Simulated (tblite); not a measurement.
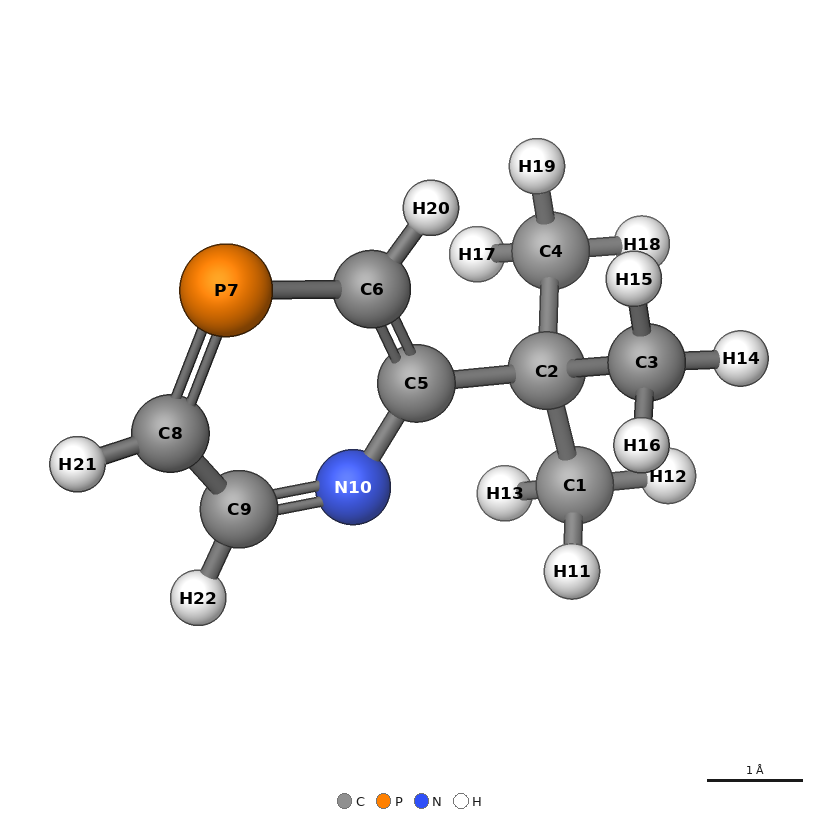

The atoms are numbered. The geometry was computed by an optimisation with GFN2-xTB. A GFN2-xTB frequency run at this geometry shows a minimum.

Which atoms are bonded, and how long are the bonds? Leave out bonds to hydrogen.

| bond | length (Å) | order |
| --- | --- | --- |
| C1–C2 | 1.529 | single |
| C2–C3 | 1.534 | single |
| C2–C4 | 1.534 | single |
| C2–C5 | 1.522 | single |
| C5–C6 | 1.388 | aromatic |
| C5–N10 | 1.325 | aromatic |
| C6–P7 | 1.731 | aromatic |
| P7–C8 | 1.735 | aromatic |
| C8–C9 | 1.380 | aromatic |
| C9–N10 | 1.319 | aromatic |

Time and hardware: the GFN2-xTB harmonic vibrations run behind this (22 atoms in its input) took 1.1 s (wall time) on one thread of Arm Neoverse V1, with a peak memory of 0.18 GiB. The host was shared with other jobs.
